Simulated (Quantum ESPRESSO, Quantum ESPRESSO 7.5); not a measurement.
## Ga2Se2, 2 layers, AA' stacking against a metal electrode, stepped through the charge of the slab

Aim: how the results for Ga2Se2, 2 layers, AA' stacking against a metal electrode change with the charge of the slab.

Calculated with Quantum ESPRESSO 7.5; plane-wave DFT, PBE, GBRV ultrasoft pseudopotentials (geometry by pw.x at PBE-D3(BJ), GBRV ultrasoft).

## Step 1: Starting point

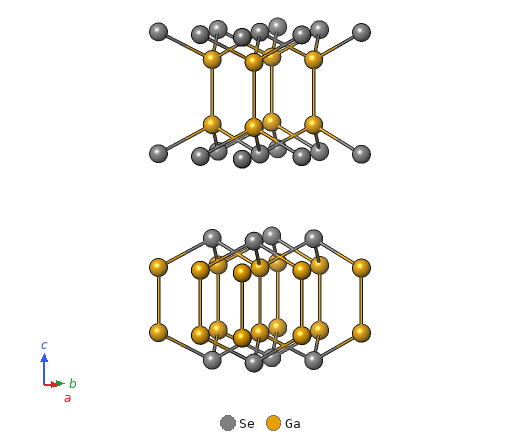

Start, viewed from the side, with the c axis up; selenium grey, gallium orange. 2×2×1 cells are drawn. Bonds to atoms that aren't drawn are left out. Some periodic images of atoms are drawn too.

The cell holds 8 atoms: 4 Se and 4 Ga. Its edges and angles: a = 3.822 Å, b = 3.822 Å, c = 28.338 Å, α = 90.0°, β = 90.0°, γ = 120.0°. It derives from Ga2Se2. Vacuum lies along c.

Coordinates:

```cif
data_structure
_symmetry_space_group_name_H-M 'P 1'
_symmetry_Int_Tables_number 1
_cell_length_a 3.8220
_cell_length_b 3.8220
_cell_length_c 28.3382
_cell_angle_alpha 90.000
_cell_angle_beta 90.000
_cell_angle_gamma 120.000
_cell_volume 358.50
loop_
_atom_site_label
_atom_site_type_symbol
_atom_site_fract_x
_atom_site_fract_y
_atom_site_fract_z
_atom_site_occupancy
Se1 Se 0.33333 0.66667 0.28230 1
Ga2 Ga 0.00000 0.00000 0.31987 1
Ga3 Ga 0.00000 0.00000 0.40597 1
Se4 Se 0.33333 0.66667 0.44354 1
Se5 Se 0.00000 0.00000 0.55646 1
Ga6 Ga 0.33333 0.66667 0.59403 1
Ga7 Ga 0.33333 0.66667 0.68013 1
Se8 Se 0.00000 0.00000 0.71770 1
```

Set-up: The slab is relaxed neutral under PBE-D3(BJ), then held. ESM with bc3: vacuum below and a metal electrode about 6 Å above the top atoms. Fermi-Dirac smearing of 0.004 Ry and a dense mesh. Charges are set per cell from the starting area.

Members 2, 3, 4.5, 6, 7 and 8 took the same steps and show in the table alone.

## Step 2: Relaxing cell and ions of the reference

What the set-up leaves free in this member is relaxed.

The input, ref.relax.in:

```
&control
  prefix = 'ref.relax'
  outdir = './out'
  pseudo_dir = './pseudo'
  nstep = 80
  forc_conv_thr = 0.0004
  calculation = 'vc-relax'
  etot_conv_thr = 1e-06
/
&system
  ibrav = 0
  nat = 8
  ntyp = 2
  ecutwfc = 50
  ecutrho = 250
  vdw_corr = 'grimme-d3'
  dftd3_version = 4
  occupations = 'smearing'
  smearing = 'fd'
  degauss = 0.004
/
&electrons
  conv_thr = 1e-09
  mixing_beta = 0.4
  electron_maxstep = 120
  mixing_mode = 'plain'
/
&ions
/
&cell
  cell_dofree = '2Dxy'
  press_conv_thr = 0.3
/
ATOMIC_SPECIES
  Se  78.9710  se_pbe_v1.uspp.F.UPF
  Ga  69.7230  ga_pbe_v1.4.uspp.F.UPF
CELL_PARAMETERS angstrom
  3.82200000000000 0.00000000000000 0.00000000000000
  -1.91100000000000 3.30994909326412 0.00000000000000
  0.00000000000000 0.00000000000000 28.33820995255048
ATOMIC_POSITIONS crystal
  Se  0.333333333300 0.666666666700 0.282304352088
  Ga  0.000000000000 0.000000000000 0.319870327142
  Ga  0.000000000000 0.000000000000 0.405973154529
  Se  0.333333333300 0.666666666700 0.443539129582
  Se  0.000000000000 0.000000000000 0.556460870418
  Ga  0.333333333300 0.666666666700 0.594026845471
  Ga  0.333333333300 0.666666666700 0.680129672858
  Se  0.000000000000 0.000000000000 0.717695647912
K_POINTS automatic
  12 12 1 0 0 0
```

Started as:

```sh
> OMP_NUM_THREADS=1 mpirun -n 4 pw.x -nk 4 -in ref.relax.in > ref.relax.out
```

The log of the run:

```text
Program PWSCF v.7.5 starts
[citation notice left out]

     Parallel version (MPI & OpenMP), running on       4 processor cores
     Number of MPI processes:                 4
     Threads/MPI process:                     1

     MPI processes distributed on     1 nodes
[...]
Current dimensions of program PWSCF are:
     Max number of different atomic species (ntypx) = 10
     Max number of k-points (npk) =  40000
     Max angular momentum in pseudopotentials (lmaxx) =  4
     Message from routine setup:
     using ibrav=0 with symmetry is DISCOURAGED, use correct ibrav instead

     K-points division:     npool     =       4
     Subspace diagonalization in iterative solution of the eigenvalue problem:
     a serial algorithm will be used

     G-vector sticks info
     --------------------
     sticks:   dense  smooth     PW     G-vecs:    dense   smooth      PW
     Sum         913     721    211               161573   115489   18329

     Using Slab Decomposition

     bravais-lattice index     =            0
     lattice parameter (alat)  =       7.2225  a.u.
     unit-cell volume          =    2419.2515 (a.u.)^3
     number of atoms/cell      =            8
     number of atomic types    =            2
     number of electrons       =       100.00
     number of Kohn-Sham states=           60
     kinetic-energy cutoff     =      50.0000  Ry
     charge density cutoff     =     250.0000  Ry
     scf convergence threshold =      1.0E-09
     mixing beta               =       0.4000
     number of iterations used =            8  plain     mixing
     energy convergence thresh.=      1.0E-06
     force convergence thresh. =      4.0E-04
     press convergence thresh. =      3.0E-01
     Exchange-correlation=  SLA  PW   PBX  PBC
                           (   1   4   3   4   0   0   0)
     nstep                     =           80

     celldm(1)=   7.222533  celldm(2)=   0.000000  celldm(3)=   0.000000
     celldm(4)=   0.000000  celldm(5)=   0.000000  celldm(6)=   0.000000

     crystal axes: (cart. coord. in units of alat)
               a(1) = (   1.000000   0.000000   0.000000 )
               a(2) = (  -0.500000   0.866025   0.000000 )
               a(3) = (   0.000000   0.000000   7.414498 )

     reciprocal axes: (cart. coord. in units 2 pi/alat)
               b(1) = (  1.000000  0.577350 -0.000000 )
               b(2) = (  0.000000  1.154701  0.000000 )
               b(3) = (  0.000000 -0.000000  0.134871 )

     PseudoPot. # 1 for Se read from file:
     ./pseudo/se_pbe_v1.uspp.F.UPF
     Pseudo is Ultrasoft + core correction, Zval =  6.0
     Generated by new atomic code, or converted to UPF format
     Using radial grid of  877 points,  6 beta functions with:
                l(1) =   0
                l(2) =   0
                l(3) =   1
                l(4) =   1
                l(5) =   2
                l(6) =   2
     Q(r) pseudized with  8 coefficients,  rinner =    1.300   1.300   1.300
                                                       1.300   1.300

     PseudoPot. # 2 for Ga read from file:
     ./pseudo/ga_pbe_v1.4.uspp.F.UPF
     Pseudo is Ultrasoft + core correction, Zval = 19.0
     Generated by new atomic code, or converted to UPF format
     Using radial grid of  871 points,  6 beta functions with:
                l(1) =   0
                l(2) =   0
                l(3) =   1
                l(4) =   1
                l(5) =   2
                l(6) =   2
     Q(r) pseudized with  8 coefficients,  rinner =    1.250   1.250   1.250
                                                       1.250   1.250

     atomic species   valence    mass     pseudopotential
     Se                6.00    78.97100     Se( 1.00)
     Ga               19.00    69.72300     Ga( 1.00)

     12 Sym. Ops., with inversion, found ( 6 have fractional translation)

   Cartesian axes

     site n.     atom                  positions (alat units)
         1        Se     tau(   1) = (  -0.0000000   0.5773503   2.0931450  )
         2        Ga     tau(   2) = (   0.0000000   0.0000000   2.3716778  )
         3        Ga     tau(   3) = (   0.0000000   0.0000000   3.0100870  )
         4        Se     tau(   4) = (  -0.0000000   0.5773503   3.2886198  )
         5        Se     tau(   5) = (   0.0000000   0.0000000   4.1258778  )
         6        Ga     tau(   6) = (  -0.0000000   0.5773503   4.4044106  )
         7        Ga     tau(   7) = (  -0.0000000   0.5773503   5.0428198  )
         8        Se     tau(   8) = (   0.0000000   0.0000000   5.3213527  )

     --------------------------------------------
     DFT-D3 Dispersion Correction (3-body terms):
     --------------------------------------------
       Reference C6 values for interpolation:

         atom   Coordination number   C6
         Ga         0.000           967.50
         Ga         0.960           843.30
         Ga         1.931           515.75
         Ga         2.923           344.63
         Se         0.000           427.35
         Se         0.990           427.57
         Se         1.981           421.05

       Values used:

         atom   Coordination number  R0_AB[au]  C6      C8
         Se         3.094            3.332    421.05  29958.36
         Ga         4.124            3.740    344.63  38742.77
         Ga         4.136            3.740    344.63  38742.76
         Se         3.166            3.332    421.05  29958.36
         Se         3.166            3.332    421.05  29958.36
         Ga         4.136            3.740    344.63  38742.76
         Ga         4.124            3.740    344.63  38742.77
         Se         3.094            3.332    421.05  29958.36

         Molecular C6 ( Ry / a.u.^6 ) =     24413.66

     number of k points=    19  Fermi-Dirac smearing, width (Ry)=  0.0040
                       cart. coord. in units 2pi/alat
        k(    1) = (   0.0000000   0.0000000   0.0000000), wk =   0.0138889
        k(    2) = (   0.0000000   0.0962250   0.0000000), wk =   0.0833333
        k(    3) = (   0.0000000   0.1924501   0.0000000), wk =   0.0833333
        k(    4) = (   0.0000000   0.2886751   0.0000000), wk =   0.0833333
        k(    5) = (   0.0000000   0.3849002   0.0000000), wk =   0.0833333
        k(    6) = (   0.0000000   0.4811252   0.0000000), wk =   0.0833333
        k(    7) = (   0.0000000  -0.5773503   0.0000000), wk =   0.0416667
        k(    8) = (   0.0833333   0.1443376   0.0000000), wk =   0.0833333
        k(    9) = (   0.0833333   0.2405626   0.0000000), wk =   0.1666667
[...]
Energy error            =      3.9E-03 Ry
     Gradient error          =      2.0E-02 Ry/Bohr
     Cell gradient error     =      2.9E-01 kbar

     number of scf cycles    =   2
     number of bfgs steps    =   1

     enthalpy           old  =   -1836.2599295527 Ry
     enthalpy           new  =   -1836.2638556822 Ry

     CASE: enthalpy          _new < enthalpy          _old

     new trust radius        =       0.0299911610 bohr
     new conv_thr            =       0.0000000005 Ry

     new unit-cell volume =   2422.74786 a.u.^3 (   359.01419 Ang^3 )
     density =      2.75100 g/cm^3

CELL_PARAMETERS (angstrom)
   3.824760854   0.000000000   0.000000000
  -1.912380427   3.312340063   0.000000000
   0.000000000   0.000000000  28.338209953

ATOMIC_POSITIONS (crystal)
Se               0.3333333333        0.6666666667        0.2812351776
Ga               0.0000000000        0.0000000000        0.3205793698
Ga              -0.0000000000        0.0000000000        0.4052816070
Se               0.3333333333        0.6666666667        0.4445555103
Se              -0.0000000000       -0.0000000000        0.5554444897
Ga               0.3333333333        0.6666666667        0.5947183930
Ga               0.3333333333        0.6666666667        0.6794206302
Se               0.0000000000        0.0000000000        0.7187648224

[...]
NEW-OLD atomic charge density approx. for the potential
     New effective cutoffs (rho, wfc):  249.92   49.99

     negative rho (up, down):  2.017E-04 0.000E+00

     total cpu time spent up to now is      285.7 secs

     per-process dynamical memory:   229.6 Mb

     Self-consistent Calculation

     iteration #  1     ecut=    50.00 Ry     beta= 0.40
     Davidson diagonalization with overlap
     ethr =  1.00E-06,  avg # of iterations =  7.9

     negative rho (up, down):  1.869E-04 0.000E+00

     total cpu time spent up to now is      305.5 secs

     total energy              =   -1836.26581133 Ry
     estimated scf accuracy    <       0.00020005 Ry

[...]
iteration #  9     ecut=    50.00 Ry     beta= 0.40
[...]
negative rho (up, down):  1.817E-04 0.000E+00

[...]
End of self-consistent calculation

[...]
the Fermi energy is     1.7400 ev

!    total energy              =   -1836.26589629 Ry
     estimated scf accuracy    <          2.0E-10 Ry
     smearing contrib. (-TS)   =      -0.00000016 Ry
     internal energy E=F+TS    =   -1836.26589613 Ry

     The total energy is F=E-TS. E is the sum of the following terms:
     one-electron contribution =   -7656.01934377 Ry
     hartree contribution      =    3839.88886088 Ry
     xc contribution           =    -312.99105975 Ry
     ewald contribution        =    2292.99934707 Ry
     DFT-D3 Dispersion         =      -0.14370056 Ry

     convergence has been achieved in   9 iterations

     negative rho (up, down):  1.817E-04 0.000E+00

     Forces acting on atoms (cartesian axes, Ry/au):

     atom    1 type  1   force =     0.00000000   -0.00000000   -0.01292605
     atom    2 type  2   force =     0.00000000   -0.00000000   -0.00198297
     atom    3 type  2   force =     0.00000000    0.00000000    0.00178039
     atom    4 type  1   force =     0.00000000    0.00000000    0.01181694
     atom    5 type  1   force =     0.00000000   -0.00000000   -0.01181694
     atom    6 type  2   force =     0.00000000    0.00000000   -0.00178039
     atom    7 type  2   force =     0.00000000   -0.00000000    0.00198297
     atom    8 type  1   force =    -0.00000000    0.00000000    0.01292605

     Total force =     0.025053     Total SCF correction =     0.000119

     Computing stress (Cartesian axis) and pressure

     negative rho (up, down):  1.817E-04 0.000E+00
          total   stress  (Ry/bohr**3)                   (kbar)     P=        2.61
  -0.00002275  -0.00000000   0.00000000           -3.35       -0.00        0.00
  -0.00000000  -0.00002275   0.00000000           -0.00       -3.35        0.00
  -0.00000000  -0.00000000   0.00009879           -0.00       -0.00       14.53

     Energy error            =      2.0E-03 Ry
     Gradient error          =      1.3E-02 Ry/Bohr
     Cell gradient error     =      3.3E+00 kbar

     number of scf cycles    =   3
     number of bfgs steps    =   2

     enthalpy           old  =   -1836.2638556822 Ry
     enthalpy           new  =   -1836.2658962890 Ry

     CASE: enthalpy          _new < enthalpy          _old

     new trust radius        =       0.0430703819 bohr
     new conv_thr            =       0.0000000003 Ry

     new unit-cell volume =   2418.25431 a.u.^3 (   358.34832 Ang^3 )
     density =      2.75611 g/cm^3

CELL_PARAMETERS (angstrom)
   3.821212259  -0.000000000   0.000000000
  -1.910606130   3.309266890   0.000000000
   0.000000000   0.000000000  28.338209953

ATOMIC_POSITIONS (crystal)
Se               0.3333333333        0.6666666667        0.2804308972
Ga               0.0000000000       -0.0000000000        0.3207177570
Ga              -0.0000000000        0.0000000000        0.4051410709
Se               0.3333333333        0.6666666667        0.4453025038
Se              -0.0000000000       -0.0000000000        0.5546974962
Ga               0.3333333333        0.6666666667        0.5948589291
Ga               0.3333333333        0.6666666667        0.6792822430
Se               0.0000000000        0.0000000000        0.7195691028

[...]
NEW-OLD atomic charge density approx. for the potential
     New effective cutoffs (rho, wfc):  250.06   50.02

     negative rho (up, down):  2.076E-04 0.000E+00

     total cpu time spent up to now is      402.4 secs

     per-process dynamical memory:   229.6 Mb

[...]
!    total energy              =   -1836.26732029 Ry
[...]
Total force =     0.023735     Total SCF correction =     0.000085
[...]
number of bfgs steps    =   3
[...]
new trust radius        =       0.0394069927 bohr
[...]
!    total energy              =   -1836.26839390 Ry
[...]
!    total energy              =   -1836.27151525 Ry
[...]
Total force =     0.003714     Total SCF correction =     0.000031
[...]
number of bfgs steps    =  20
[...]
new trust radius        =       0.0043868641 bohr
[...]
Self-consistent Calculation

     iteration #  1     ecut=    50.00 Ry     beta= 0.40
     Davidson diagonalization with overlap
     ethr =  1.00E-06,  avg # of iterations =  4.0

     Threshold (ethr) on eigenvalues was too large:
     Diagonalizing with lowered threshold

     Davidson diagonalization with overlap
     ethr =  2.88E-08,  avg # of iterations =  5.0

     negative rho (up, down):  1.866E-04 0.000E+00

     total cpu time spent up to now is     2644.4 secs

     total energy              =   -1836.27151486 Ry
     estimated scf accuracy    <       0.00002841 Ry

[...]
iteration #  8     ecut=    50.00 Ry     beta= 0.40
[...]
negative rho (up, down):  1.860E-04 0.000E+00

[...]
End of self-consistent calculation

          k = 0.0000 0.0000 0.0000 ( 14371 PWs)   bands (ev):

   -92.9582 -92.9582 -92.9582 -92.9582 -92.9454 -92.9454 -92.9454 -92.9454
   -92.9189 -92.9189 -92.8990 -92.8990 -13.5289 -13.5287 -13.3991 -13.3991
   -13.3991 -13.3991 -13.3377 -13.3377 -13.3377 -13.3377 -13.3279 -13.3279
   -13.3279 -13.3279 -13.1937 -13.1888 -13.1881 -13.1881 -13.1881 -13.1881
   -12.5784 -12.4649 -12.3222 -12.2358  -5.4025  -5.2095  -2.8704  -2.3533
     0.1901   0.1901   0.2691   0.2691   0.3123   0.3500   0.3500   0.3963
     0.3963   1.0695   2.6597   3.1889   3.7674   3.8199   5.5537   5.5537
     5.5964   5.5964   6.0556   6.2159
[key lines of the parts left out:]
total energy              =   -1836.27152904 Ry
the Fermi energy is     1.9499 ev
convergence has been achieved in  10 iterations
```

The job ended after 53 min (4 MPI ranks of Arm Neoverse V1, shared host; peak memory 1.5 GiB).

Relaxation path (22 of 25):

```
step  energy less that of the first step (eV)  largest force (eV/Å)  volume (Å³)
   1                                   0.0000                0.7010       358.50
   2                                  -0.0534                0.5031       359.01
   3                                  -0.0812                0.3323       359.01
   4                                  -0.1006                0.2836       358.35
   6                                  -0.1309                0.2770       355.03
   7                                  -0.1418                0.0999       352.31
   8                                  -0.1435                0.0607       351.55
   9                                  -0.1442                0.0792       351.06
  10                                  -0.1450                0.0871       350.44
  11                                  -0.1457                0.0695       349.77
  12                                  -0.1464                0.0477       349.03
  14                                  -0.1472                0.0695       348.67
  15                                  -0.1479                0.0890       348.57
  16                                  -0.1489                0.1075       348.49
  17                                  -0.1505                0.1235       348.43
  18                                  -0.1526                0.1316       348.40
  19                                  -0.1552                0.1224       348.44
  20                                  -0.1571                0.0802       348.62
  22                                  -0.1578                0.0108       348.85
  23                                  -0.1579                0.0016       348.89
  24                                  -0.1579                0.0011       348.89
  25                                  -0.1538                0.0011       348.89
```

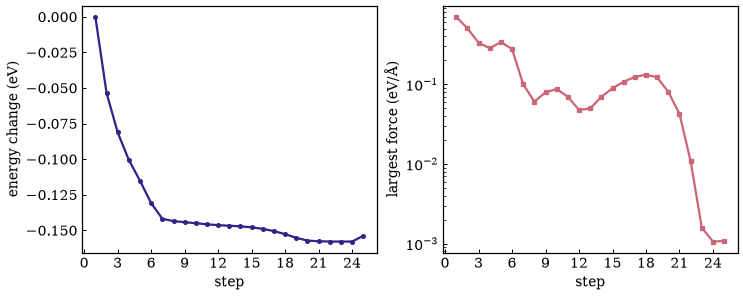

Energy and largest force along the relaxation.

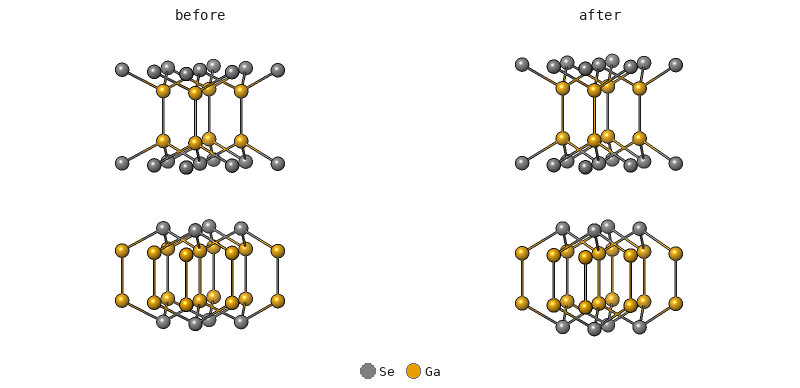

Before and after, at one scale. Bonds to atoms that aren't drawn are left out.

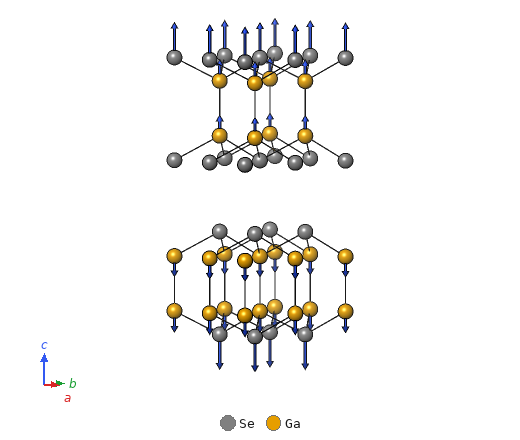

Displacements in the relaxation, exaggerated, measured against the changing cell; the longest in the cell stands for 0.25 Å. Bonds to atoms that aren't drawn are left out. 2×2×1 cells are drawn. Some periodic images of atoms are drawn too.

```
cell as run  before  after  change
      a (Å)   3.822  3.770  -1.3 %
      b (Å)   3.822  3.770  -1.3 %
```

The atoms that moved most (Å, along periodic axes as changes of fractional coordinates times the final cell, across vacuum about the mean position):

```
atom     dx     dy      dz  length
 Se8  0.000  0.000   0.253   0.253
 Se1  0.000  0.000  -0.253   0.253
 Ga2  0.000  0.000  -0.134   0.134
 Ga7  0.000  0.000   0.134   0.134
 Ga3  0.000  0.000  -0.127   0.127
 Ga6  0.000  0.000   0.127   0.127
 Se5  0.000  0.000   0.010   0.010
 Se4  0.000  0.000  -0.010   0.010
```

 The last row is no step: it is a fresh SCF in the final cell with a new plane-wave basis, +4 meV from the row before.

Numbers from this step:

| Quantity | Value |
| --- | --- |
| free energy | -24983.7429 eV |
| Fermi energy | 1.951 eV |

(Part 1 of 3 ends here.)

[Logs are printed without paths, hosts, clocks, repeated set-up lines and the standing remarks that a program may print on its own settings, such as how far it seeks lower states.]

[Hosts, paths, dates, database ids (printed as entryN), source tags and the programs' standing remarks are cut or masked in the printed files.]

[Maps of the electrostatic potential energy from the unnamed code leave out the sawtooth potential of an applied field or a dipole correction, so their vacuum need not be flat; planar profiles and work functions include it.]
